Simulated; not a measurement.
The compound is ThB₂Pt₂C (space group I4/mmm, No. 139), taken as the geometry relaxed at fixed volume with DFT PBEsol, scalar-relativistic, plane waves, PAW.

```xyz
12
Lattice="3.7973 0.0000 0.0000 0.0000 3.7973 0.0000 0.0000 0.0000 10.8507" Properties=species:S:1:pos:R:3 pbc="T T T"
B     1.8986    1.8986    1.4917
B     0.0000    0.0000    3.9336
C     1.8986    1.8986    0.0000
Pt    1.8986    0.0000    2.7127
Pt    0.0000    1.8986    2.7127
Th    0.0000    0.0000    0.0000
B     0.0000    0.0000    6.9171
B     1.8986    1.8986    9.3590
C     0.0000    0.0000    5.4254
Pt    0.0000    1.8986    8.1380
Pt    1.8986    0.0000    8.1380
Th    1.8986    1.8986    5.4254
```

Describe how the polyhedra about Pt are linked (bonds: B–Pt below 2.5 Å).

Pt: PtB4 tetrahedron, sharing corners with four neighbours and edges with four neighbours.

They form layers of corner- and edge-sharing tetrahedra parallel to (001). Their corner atoms also have C and Th as close neighbours (those links are not drawn).

Centre to centre across a shared corner: 3.80 Å; across a shared edge: 2.69 Å.

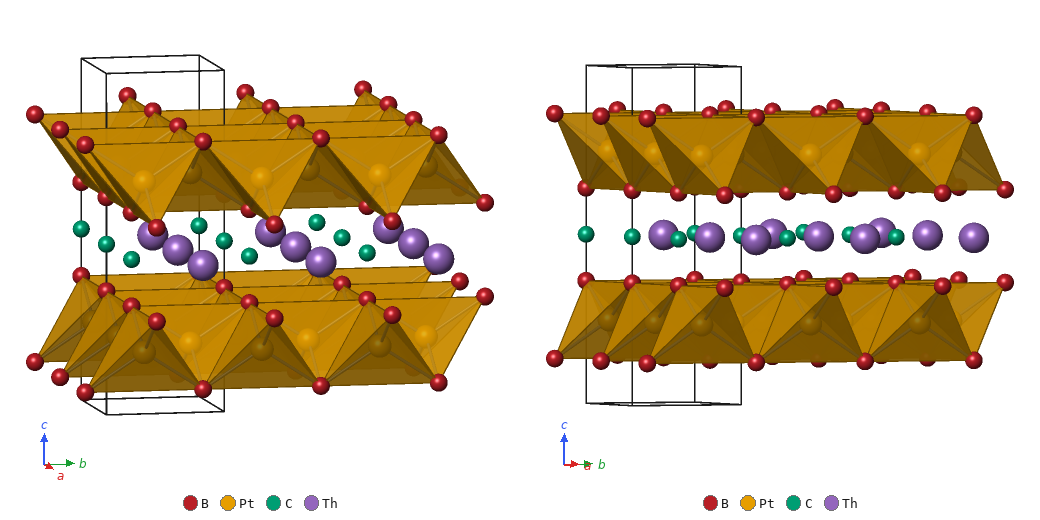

Polyhedra are drawn about Pt (bonds: B–Pt below 2.5 Å); other atoms are plain spheres. Two views of the same piece.

Cost: the PBEsol fixed-volume relaxation behind this (6 atoms in its input) took 92 s of wall time on 4 threads (processor not recorded). The program was a development build.
